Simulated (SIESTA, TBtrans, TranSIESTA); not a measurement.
# Green-function transport: In chain with one H atom in line, part 2 of 4

How does In chain with one H atom in line carry current as the voltage rises? The current runs along the third cell vector; the first and last atoms are layers of the leads.

SIESTA 5.4.2, TranSIESTA 5.4.2 and TBtrans 5.4.2; PBE, numerical atomic orbitals (SZP), PseudoDojo norm-conserving files converted to PSML; Green functions with half-infinite leads (the session's first sound run).

So far. Step 2 (One principal layer of the lead): SIESTA lists orbital radii in bohr. The longest on the lead's atoms, 8.35 bohr, is 4.42 Å, so two such orbitals overlap up to 8.83 Å; the nearest atoms of layers two apart are 11.80 Å apart. The projectors of the pseudopotentials let the Hamiltonian reach a little farther than the overlap. Step 3 (The junction at zero bias, case first run): The open region is not held to a fixed charge; it ends 0.0029 electron over neutrality, which is small.

### Step 4. Transmission at zero bias, case first run

This step: PBE, numerical atomic orbitals (SZP), PseudoDojo norm-conserving files converted to PSML; open system by non-equilibrium Green functions (TBtrans 5.4.2).

T(E) comes from the Green function of the saved Hamiltonian with both leads attached, energy by energy.

Contents of TBT.fdf:

```
TS.Voltage 0 eV
%block TBT.k
  1 0 0 0.0
  0 1 0 0.0
  0 0 1 0.0
%endblock TBT.k
%block TBT.Contour.line
  from -2.0125 eV to 2.0125 eV
  delta 0.025 eV
  method mid-rule
%endblock TBT.Contour.line
TBT.T.Bulk true
TBT.DOS.Gf true
TBT.T.Eig 3
TBT.Elecs.Eta 0.0001 eV
TBT.DOS.A true
TBT.Current.Orb true
%include DEV.fdf
```

Run with:

```
$ OMP_NUM_THREADS=1 mpirun -n 2 tbtrans TBT.fdf > main.tbt0.out
```

The program printed:

```text
[set-up: chosen lines alone; mixer, timer, moment and ruler lines and repeats of a warning are left out throughout]
                           *  WELCOME TO TBtrans  *
reinit: Reading from file TBT.fdf
reinit: System Label: DEV
tbt: Number of transport k-points = 1
tbt: Electronic temperature (reference)             =  300.0000 K
tbt: No applied bias
tbt:           >> Electrodes <<
tbt: >> Left
tbt:   Chemical shift                               =    0.000000 eV
tbt:   Electronic temperature                       =  300.000000 K
tbt:   Electrode self-energy imaginary Eta          =  0.1000E-03 eV
tbt: >> Right
tbt:   Chemical shift                               =    0.000000 eV
tbt:   Electronic temperature                       =  300.000000 K
tbt:   Electrode self-energy imaginary Eta          =  0.1000E-03 eV
ts:              >> TBtrans contour <<
 Left principal cell is perfect!
 Right principal cell is perfect!
Region (5): [A]-device
  [ 4 -- 8 ]
  [ 1 -- 3 ]
  [ 4 -- 5 ]
  [ 9 -- 11 ]
  [ 7 -- 8 ]
Region (2): [TRI] device region
tbt: [memory] sum of electrode and sparse: 471.094 kB
tbt: Estimated file size of DEV.TBT.nc: 2.120 MB
[...]
Currents (ensure entire Fermi function window):
Left -> Right, V [V] / I [A]:  0.00000     V /  0.00000     A
Left -> Right, V [V] / P [W]:  0.00000     V /  0.00000     W
```

Run time: 1.4 s. Hardware: 2 MPI ranks of Arm Neoverse V1, shared host; peak memory 0.18 GiB.

Numbers from this step:

| Quantity | Value |
| --- | --- |
| transmission at the Fermi level | 2.813 |
| open channels of the lead | 2.998 |
| conductance | 2.808 G₀ |
| thermopower | -1.282 μV/K |

One spin; set to 0 where a lead has no channel. Table of transmission by energy, zero at the Fermi level:

| energy (eV) | transmission |
| --- | --- |
| -2.0000 | 0.563 |
| -1.7500 | 0 |
| -1.5000 | 0 |
| -1.2500 | 0.0220 |
| -1.0000 | 0.470 |
| -0.7500 | 0.637 |
| -0.5000 | 0.724 |
| -0.2500 | 0.777 |
| 0.0000 | 2.81 |
| 0.2500 | 2.83 |
| 0.5000 | 2.82 |
| 0.7500 | 2.80 |
| 1.0000 | 2.77 |
| 1.2500 | 2.74 |
| 1.5000 | 2.71 |
| 1.7500 | 2.68 |
| 2.0000 | 2.65 |

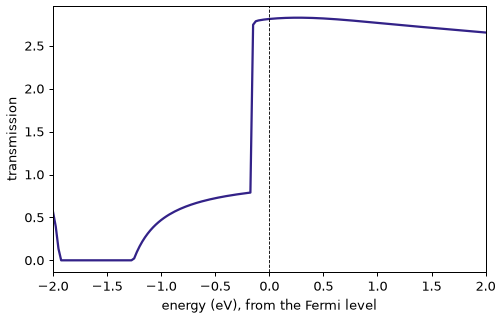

Transmission, plotted against energy.

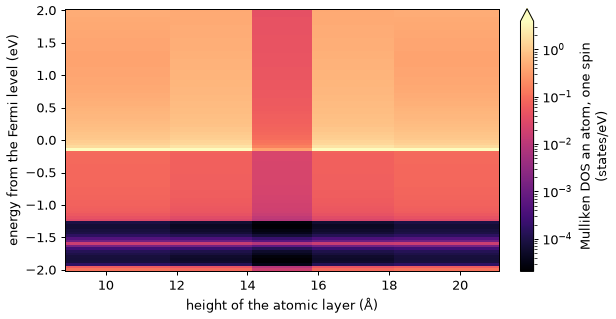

Mulliken DOS an atom, one spin over height of the atomic layer and energy from the Fermi level.

One spin. Open channels of the lead against energy, zero at the Fermi level:

```csv
energy (eV),open channels of the lead
-2.000,1.000
-1.800,1.1e-7
-1.600,4.4e-8
-1.400,1.2e-7
-1.200,1.000
-1.000,1.000
-0.800,1.000
-0.600,1.000
-0.400,1.000
-0.200,1.000
0.000,3.00
0.200,3.00
0.400,3.00
0.600,3.00
0.800,3.00
1.000,3.00
1.200,3.00
1.400,3.00
1.600,3.00
1.800,3.00
2.000,3.00
```

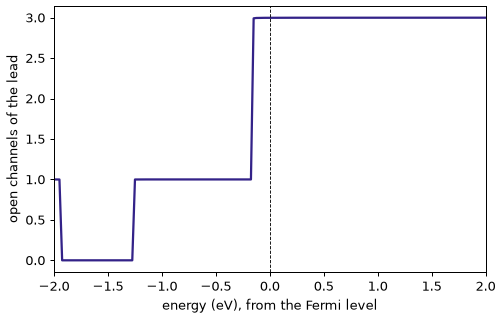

Open channels of the lead, plotted against energy.

The density of states, device has structure finer than the step of the table below, so its rows give means over 0.25 eV, whole bins alone (the curve runs from -2 to 2 eV). Peaks (eV: height): -0.150: 18.4.

One spin; device region. The density of states, device by energy, zero at the Fermi level; means over each step:

```csv
energy (eV),"density of states, device (states/eV)"
-1.75,9.3e-4
-1.50,0.0118
-1.25,0.0859
-1.00,0.268
-0.75,0.309
-0.50,0.323
-0.25,2.59
0.00,5.17
0.25,3.21
0.50,2.60
0.75,2.23
1.00,2.00
1.25,1.88
1.50,1.83
1.75,1.84
```

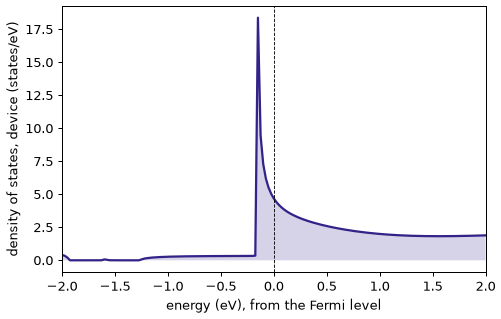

Density of states, device, plotted against energy.

Eigenchannel transmission against energy, zero at the Fermi level:

| energy (eV) | channel 1 | channel 2 | channel 3 |
| --- | --- | --- | --- |
| -2.000 | 0.563 | 6.0e-11 | 6.0e-11 |
| -1.500 | 5.2e-7 | 6.0e-11 | 6.0e-11 |
| -1.000 | 0.470 | 5.9e-11 | 5.9e-11 |
| -0.500 | 0.724 | 4.1e-11 | 4.1e-11 |
| 0.000 | 1.000 | 1.000 | 0.813 |
| 0.500 | 0.980 | 0.980 | 0.859 |
| 1.000 | 0.939 | 0.939 | 0.888 |
| 1.500 | 0.909 | 0.901 | 0.901 |
| 2.000 | 0.924 | 0.865 | 0.865 |

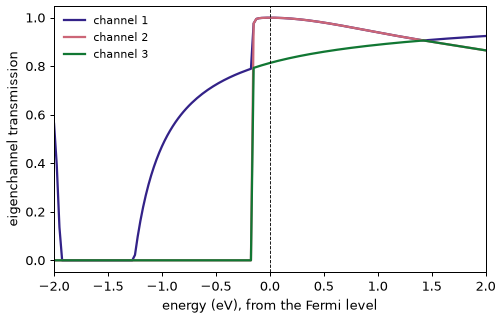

Eigenchannel transmission, plotted against energy.

The conductance is 2.81 G0. The largest eigenchannels at the Fermi level pass 1.00, 1.00 and 0.81. By hand: With G0 = 2e²/h = 77.48 µS, G = 2.81 × 77.48 µS = 218 µS, a resistance of 4.60 kΩ. The shot noise follows from the channels: F = ΣT(1 − T)/ΣT = 0.152 / 2.81 = 0.054.

### Step 5. Self-consistent junction under bias, bias 0.1 V

This step: PBE, numerical atomic orbitals (SZP), PseudoDojo norm-conserving files converted to PSML; open system by non-equilibrium Green functions (TranSIESTA 5.4.2).

The lower lead's level is set to +0.05 eV and the upper one's to -0.05 eV. The run starts from the density of the voltage before, since a large jump in bias often fails to converge.

Contents of DEV.fdf:

```
SystemLabel DEV
NumberOfAtoms 11
NumberOfSpecies 2
%block ChemicalSpeciesLabel
  1 49 In
  2 1 H
%endblock ChemicalSpeciesLabel
LatticeConstant 1.0 Ang
%block LatticeVectors
  9.000000 0.000000 0.000000
  0.000000 9.000000 0.000000
  0.000000 0.000000 29.944400
%endblock LatticeVectors
AtomicCoordinatesFormat Ang
%block AtomicCoordinatesAndAtomicSpecies
  4.500000 4.500000 1.475000 1
  4.500000 4.500000 4.425000 1
  4.500000 4.500000 7.375000 1
  4.500000 4.500000 10.325000 1
  4.500000 4.500000 13.275000 1
  4.500000 4.500000 14.972200 2
  4.500000 4.500000 16.669400 1
  4.500000 4.500000 19.619400 1
  4.500000 4.500000 22.569400 1
  4.500000 4.500000 25.519400 1
  4.500000 4.500000 28.469400 1
%endblock AtomicCoordinatesAndAtomicSpecies
XC.Functional GGA
XC.Authors PBE
PAO.BasisSize SZP
PAO.EnergyShift 0.01 Ry
PAO.SplitNorm 0.15
Mesh.Cutoff 250 Ry
ElectronicTemperature 300 K
Spin non-polarized
MaxSCFIterations 120
SCF.MustConverge true
SCF.DM.Tolerance 0.002
SCF.H.Tolerance 0.03 eV
TS.SCF.DM.Tolerance 0.0001
TS.SCF.H.Tolerance 3.675e-04 Ry
SCF.Mixer.Method Pulay
SCF.Mixer.Weight 0.1
SCF.Mixer.History 4
WriteMullikenPop 1
%block kgrid.MonkhorstPack
  1 0 0 0.0
  0 1 0 0.0
  0 0 6 0.0
%endblock kgrid.MonkhorstPack
%block TS.Elecs
  Left
  Right
%endblock TS.Elecs
%block TS.Elec.Left
  HS ELEC.TSHS
  DM-init bulk
  chemical-potential Left
  semi-inf-direction -A3
  electrode-position 1
  bulk true
  Eta 0.0001 eV
  Out-of-core true
  tbt.Out-of-core false
%endblock TS.Elec.Left
%block TS.Elec.Right
  HS ELEC.TSHS
  DM-init bulk
  chemical-potential Right
  semi-inf-direction +A3
  electrode-position end -1
  bulk true
  Eta 0.0001 eV
  Out-of-core true
  tbt.Out-of-core false
%endblock TS.Elec.Right
%block TS.ChemPots
  Left
  Right
%endblock TS.ChemPots
%block TS.ChemPot.Left
  mu V/2
  contour.eq
    begin
      C-Left
      T-Left
    end
%endblock TS.ChemPot.Left
%block TS.Contour.C-Left
  part circle
  from -40.0 eV + V/2 to -10 kT + V/2
  points 25
  method g-legendre
%endblock TS.Contour.C-Left
%block TS.Contour.T-Left
  part tail
  from prev to inf
  points 10
  method g-fermi
%endblock TS.Contour.T-Left
%block TS.ChemPot.Right
  mu -V/2
  contour.eq
    begin
      C-Right
      T-Right
    end
%endblock TS.ChemPot.Right
%block TS.Contour.C-Right
  part circle
  from -40.0 eV - V/2 to -10 kT - V/2
  points 25
  method g-legendre
%endblock TS.Contour.C-Right
%block TS.Contour.T-Right
  part tail
  from prev to inf
  points 10
  method g-fermi
%endblock TS.Contour.T-Right
TS.Elecs.Neglect.Principal true
TS.Contours.Eq.Pole 2.5 eV
%block TS.Contours.nEq
  neq
%endblock TS.Contours.nEq
%block TS.Contour.nEq.neq
  part line
  from -|V|/2 - 5 kT to |V|/2 + 5 kT
  delta 0.02 eV
  method mid-rule
%endblock TS.Contour.nEq.neq
SaveElectrostaticPotential true
DM.UseSaveDM true
SolutionMethod transiesta
TS.Voltage 0.1 eV
TS.SCF.dQ.Converge false
TS.Contours.nEq.Eta 0.005 eV
```

Run with:

```
$ OMP_NUM_THREADS=1 mpirun -n 2 siesta DEV.fdf > main.scf0.1.out
```

The program printed:

```text
[set-up: chosen lines alone; mixer, timer, moment and ruler lines and repeats of a warning are left out throughout]
                           *  WELCOME TO SIESTA  *
reinit: Reading from file DEV.fdf
reinit: System Label: DEV
Semicore shell(s) with 10 electrons included in the valence for In
# WARNING: This information might be incomplete!
siesta: System type = chain
initatomlists: Number of atoms, orbitals, and projectors:     11   144   185
redata: Spin configuration                          = none
redata: Mesh Cutoff                                 =   250.0000 Ry
redata: Max. number of SCF Iter                     =      120
Total number of electrons:   131.000000
siesta: k-grid: Number of k-points = 4
ts: Voltage                                         =    0.1000 Volts
ts: Electronic temperature                          =  300.000000 K
ts: Solution method                                 =    BTD
ts:           >> Electrodes <<
ts: >> Left
ts:   Semi-infinite direction for electrode         = negative wrt. E3
ts:   Chemical shift                                =    0.050000 eV
ts:   Electronic temperature                        =  300.000000 K
ts:   Bulk H, S in electrode region                 =    T
ts: >> Right
ts:   Semi-infinite direction for electrode         = positive wrt. E3
ts:   Chemical shift                                =   -0.050000 eV
ts:   Electronic temperature                        =  300.000000 K
ts:   Bulk H, S in electrode region                 =    T
ts:            >> Residual contour <<
ts:    Number of poles                              =   16
ts:    Number of poles                              =   16
ts:          >> Equilibrium contour <<
ts:         >> non-Equilibrium contour <<
 Left principal cell is perfect!
 Right principal cell is perfect!
Attempting to read DM, EDM from TSDE file... Succeeded...
                     *  WELCOME TO TRANSIESTA  *
InitMesh: MESH = 90 x 90 x 288 = 2332800
InitMesh: Mesh cutoff (required, used) =   250.000   255.656 Ry
[...]
transiesta: Charge distribution, target =    131.00000
Total charge                  [Q]  :    131.00333
Device                        [D]  :     52.38321
Left                          [E1] :    38.36316
Left                 / device [C1] :     0.62848
Right                         [E2] :    38.36316
Right                / device [C2] :     0.62848
Other                         [O]  :      0.63684
Excess charge                [dQ]  :  3.33435E-03
ts-q:         D        E1        C1        E2        C2         dQ
ts-q:    52.300    38.363     0.602    38.363     0.634 -0.101E+00
[...]
iscf     Eharris(eV)        E_KS(eV)     FreeEng(eV)     dDmax    Ef(eV) dHmax(eV)
ts-scf:    1   -22498.165582   -22498.665360   -22498.665360  0.034171 -3.455735  1.017758
ts-q:    52.819    38.363     0.657    38.363     0.615  0.455E+00
ts-scf:    2   -22500.523935   -22500.231067   -22500.231067  0.089854 -3.455735  3.864308
ts-q:    52.354    38.363     0.624    38.363     0.618 -0.409E-01
ts-scf:    3   -22497.088379   -22498.913479   -22498.913479  0.069531 -3.455735  0.606058
ts-q:    52.392    38.363     0.618    38.363     0.631  0.458E-02
ts-scf:    4   -22499.278474   -22499.101724   -22499.101724  0.012524 -3.455735  0.083861
ts-q:    52.386    38.363     0.618    38.363     0.631 -0.913E-03
ts-scf:    5   -22499.065445   -22499.083954   -22499.083954  0.001167 -3.455735  0.054021
ts-q:    52.389    38.363     0.617    38.363     0.632  0.131E-02
ts-scf:    6   -22499.095165   -22499.089428   -22499.089428  0.000813 -3.455735  0.035838
ts-q:    52.387    38.363     0.616    38.363     0.633 -0.140E-02
ts-scf:    7   -22499.061088   -22499.075399   -22499.075399  0.001226 -3.455735  0.008108
ts-q:    52.388    38.363     0.616    38.363     0.633 -0.302E-03
ts-scf:    8   -22499.084323   -22499.079822   -22499.079822  0.000391 -3.455735  0.011141
ts-q:    52.387    38.363     0.616    38.363     0.633 -0.779E-03
ts-scf:    9   -22499.075200   -22499.077530   -22499.077530  0.000233 -3.455735  0.004892
ts-q:    52.387    38.363     0.616    38.363     0.633 -0.108E-02
ts-scf:   10   -22499.075093   -22499.076330   -22499.076330  0.000062 -3.455735  0.003900
SCF Convergence by DM+H criterion
max |DM_out - DM_in|         :     0.0000617803
max |H_out - H_in|      (eV) :     0.0038998254
     Q(TS) - Q(dev)          :    -0.0010802516
SCF cycle converged after 10 iterations
[...]
siesta: E_KS(eV) =           -18071.4882
[...]
Max    2.576527    constrained
[...]
Max    2.576527    constrained
[...]
transiesta: Charge distribution, target =    131.00000
Total charge                  [Q]  :    130.99892
Device                        [D]  :     52.38705
Left                          [E1] :    38.36316
Left                 / device [C1] :     0.61572
Right                         [E2] :    38.36316
Right                / device [C2] :     0.63300
Other                         [O]  :      0.63684
Excess charge                [dQ]  : -1.08025E-03
[...]
siesta: Final energy (eV):
siesta:  Band Struct. =   -2021.435836
siesta:       Kinetic =   11424.917060
siesta:       Hartree =   11412.366364
siesta:         Edftu =       0.000000
siesta:       Eso     =       0.000000
siesta:    Ext. field =       0.000000
siesta:         Exch. =   -5131.655685
siesta:         Corr. =    -319.776742
siesta:     Bulk bias =       0.000000
siesta:   Exch.-corr. =   -5451.432428
siesta:  Ion-electron =  -33127.781818
siesta:       Ion-ion =   -2329.557415
siesta:       Ekinion =       0.000000
siesta: D3 dispersion =       0.000000
siesta:         Total =  -18071.488237
ts:         E-dN  =      -0.045613
ts:     Band Stru =    -824.771106
ts:       Kinetic =    4578.568948
ts:      Ion-elec =  -30709.021799
ts:         Total =  -22499.076330
siesta:         Fermi =      -3.455735
siesta: Atomic forces (eV/Ang):
siesta:      1   -0.000000    0.000000   -0.024191
siesta:      2   -0.000000    0.000000    0.009422
siesta:      3   -0.000000    0.000000   -0.123774
siesta:      4    0.000000    0.000000    0.176574
siesta:      5   -0.000000    0.000000   -2.576527
siesta:      6    0.000000   -0.000000    0.008653
siesta:      7    0.000000    0.000000    2.572590
siesta:      8   -0.000000   -0.000000   -0.199540
siesta:      9    0.000000   -0.000000    0.178111
siesta:     10    0.000000    0.000000   -0.018211
siesta:     11   -0.000000    0.000000   -0.019901
siesta: ----------------------------------------
siesta:    Tot   -0.000000    0.000000   -0.016794
[...]
WARNING: BASIS_ENTHALPY and BASIS_HARRIS_ENTHALPY files are deprecated. They will be removed in future releases.
[...]
Mulliken Atomic Populations:
Atom #   charge [q] valence [e]  Species
     1     0.000000   13.000000  In
     2    -0.000801   13.000801  In
     3     0.011362   12.988638  In
     4    -0.030388   13.030388  In
     5     0.317853   12.682147  In
     6    -0.589902    1.589902  H
     7     0.325459   12.674541  In
     8    -0.034426   13.034426  In
     9     0.002898   12.997102  In
    10    -0.000975   13.000975  In
    11    -0.000000   13.000000  In
--------------------
 Total     0.001080
[...]
dhscf: Vacuum level (max, mean) =    0.053943   -0.026107 eV
[...]
Job completed
Job completed
```

The job ended after 20 s (2 MPI ranks; peak memory 0.75 GiB).

Numbers from this step:

| Item | Value |
| --- | --- |
| excess charge of the open region | -0.00108 e |

The potential energy less that at 0 V, bias 0.1 V oscillates, so the rows of the table below give means over windows of 5.72 Å about each position, cut where the curve ends. Its maxima inside the range that stand out by 2 % of the span (Å: eV): 7.6: 0.0308, 13.3: 0.0155, 19.4: -0.00556, 24.7: -0.0346. Its minima: 5.9: 0.0251, 10.3: -0.0262, 16.7: -0.0138, 22.3: -0.0436.

Electrostatic, mean over the points within 1.5 Å of the atoms' projections. Table of potential energy less that at 0 V, bias 0.1 V by z; means over each step:

```csv
z (Å),"potential energy less that at 0 V, bias 0.1 V (eV)"
2.86,0.0368
8.58,0.00546
14.30,0.00118
20.02,-0.0188
25.74,-0.0380
```

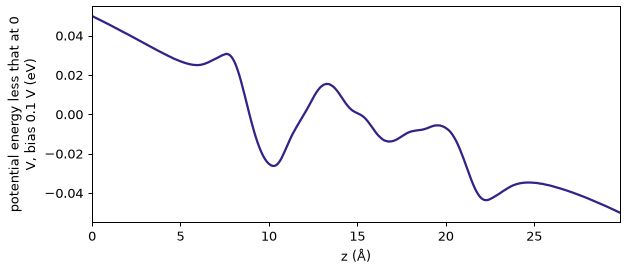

Potential energy less that at 0 V, bias 0.1 V, plotted against z.

The open region is not held to a fixed charge; it ends 0.0011 electron under neutrality, which is small. Over a third of the bias falls in the electrode layers or within 2 Å of them; a longer scattering region was not tried.

### Step 6. Transmission and current under bias, bias 0.1 V

This step: PBE, numerical atomic orbitals (SZP), PseudoDojo norm-conserving files converted to PSML; open system by non-equilibrium Green functions (TBtrans 5.4.2).

The transmission is formed anew from the Hamiltonian under bias, and the current is its integral weighted by the difference of the leads' Fermi functions.

TBT.fdf, as its differences from that of step 4:

```diff
@@ -1,2 +1,2 @@
-TS.Voltage 0 eV
+TS.Voltage 0.1 eV
 %block TBT.k
```

Run with:

```
$ OMP_NUM_THREADS=1 mpirun -n 2 tbtrans TBT.fdf > main.tbt0.1.out
```

The program printed:

```text
[set-up: chosen lines alone; mixer, timer, moment and ruler lines and repeats of a warning are left out throughout]
                           *  WELCOME TO TBtrans  *
reinit: Reading from file TBT.fdf
reinit: System Label: DEV
tbt: Number of transport k-points = 1
tbt: Electronic temperature (reference)             =  300.0000 K
tbt: Voltage                                        =    0.1000 Volts
tbt:           >> Electrodes <<
tbt: >> Left
tbt:   Chemical shift                               =    0.050000 eV
tbt:   Electronic temperature                       =  300.000000 K
tbt:   Electrode self-energy imaginary Eta          =  0.1000E-03 eV
tbt: >> Right
tbt:   Chemical shift                               =   -0.050000 eV
tbt:   Electronic temperature                       =  300.000000 K
tbt:   Electrode self-energy imaginary Eta          =  0.1000E-03 eV
ts:              >> TBtrans contour <<
 Left principal cell is perfect!
 Right principal cell is perfect!
Region (5): [A]-device
  [ 4 -- 8 ]
  [ 1 -- 3 ]
  [ 4 -- 5 ]
  [ 9 -- 11 ]
  [ 7 -- 8 ]
Region (2): [TRI] device region
tbt: [memory] sum of electrode and sparse: 471.094 kB
tbt: Estimated file size of DEV.TBT.nc: 2.120 MB
[...]
Currents (ensure entire Fermi function window):
Left -> Right, V [V] / I [A]: 0.100000     V / 0.105634E-04 A
Left -> Right, V [V] / P [W]: 0.100000     V / -.499514E-06 W
```

The job ended after 1.4 s (2 MPI ranks; peak memory 0.18 GiB).

Numbers from this step:

| Quantity | Value |
| --- | --- |
| transmission at the Fermi level | 2.778 |
| current | 2.11e-5 A, both spins |

One spin; bias 0.1 V; set to 0 where a lead has no channel. Transmission against energy, zero at the mean Fermi level:

| energy (eV) | transmission |
| --- | --- |
| -2.0000 | 0.355 |
| -1.7500 | 0 |
| -1.5000 | 0 |
| -1.2500 | 0 |
| -1.0000 | 0.464 |
| -0.7500 | 0.636 |
| -0.5000 | 0.725 |
| -0.2500 | 0.778 |
| 0.0000 | 2.78 |
| 0.2500 | 2.82 |
| 0.3000 | 2.82 |
| 0.5000 | 2.81 |
| 0.7500 | 2.79 |
| 1.0000 | 2.77 |
| 1.2500 | 2.75 |
| 1.5000 | 2.72 |
| 1.7500 | 2.69 |
| 2.0000 | 2.66 |

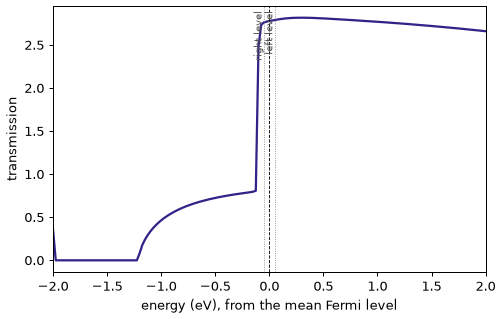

Transmission against energy.

The current is 21.1 μA for both spins, so I/V is 2.73 G0. TBtrans prints one spin, half of that. By hand: Landauer's sum over the window from -0.05 to 0.05 eV: T at five even points is 2.76, 2.77, 2.78, 2.78, 2.79, Simpson's rule gives a mean of 2.78, and I ≈ 77.48 µS × 2.78 × 0.1 V = 21.5 μA, with sharp Fermi edges.

(Part 2 of 4 ends here.)

[Logs are printed without paths, hosts, clocks, repeated set-up lines and the standing remarks that a program may print on its own settings, such as how far it seeks lower states.]

[Hosts, paths, dates, database ids (printed as entryN), source tags and the programs' standing remarks are cut or masked in the printed files.]

[The hand estimate by Mott's formula is printed only where it lies within 25 % of the full integral.]
